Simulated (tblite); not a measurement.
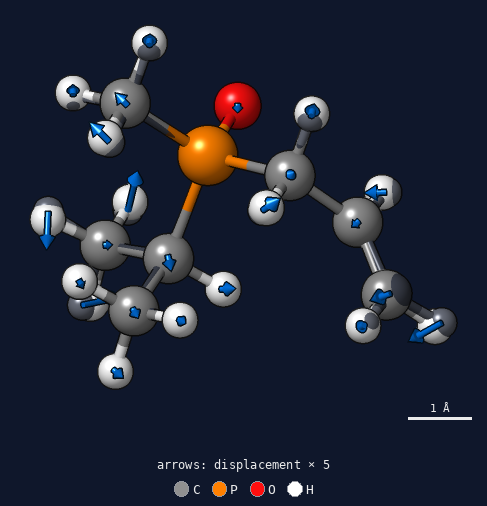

A relaxation of C7H15OP. The starting structure is drawn faded, the final one solid; blue arrows show the displacements, magnified 5 times. The two geometries are superimposed by the best rigid fit.

A ball-and-stick model, seen at a tilt.

All numbers below come from GFN2-xTB geometry optimisation, gas phase in tblite. 

Q: What did the optimiser do to the structure, and how much energy did it gain?

A: The atom that moves furthest after the best rigid fit is an H atom (0.18 Å). Largest moves by element: H 0.18 Å, C 0.09 Å, O 0.04 Å, P 0.01 Å. Among the contacts that change: C–P 1.790 → 1.837 Å, C–P 1.810 → 1.852 Å, C–C 1.354 → 1.321 Å, O–P 1.496 → 1.468 Å. Bond angles that change, for instance: P–C–C 111.8° → 107.8°, P–C–H 107.8° → 104.6°, P–C–H 110.0° → 106.9°. Over 62 geometry steps the energy falls by 4.16 kcal/mol.

Time and hardware: the GFN2-xTB geometry optimisation behind this (24 atoms in its input) took 0.55 s of wall time on one thread of Arm Neoverse V1, with a peak memory of 0.18 GiB. The host was shared with other jobs.
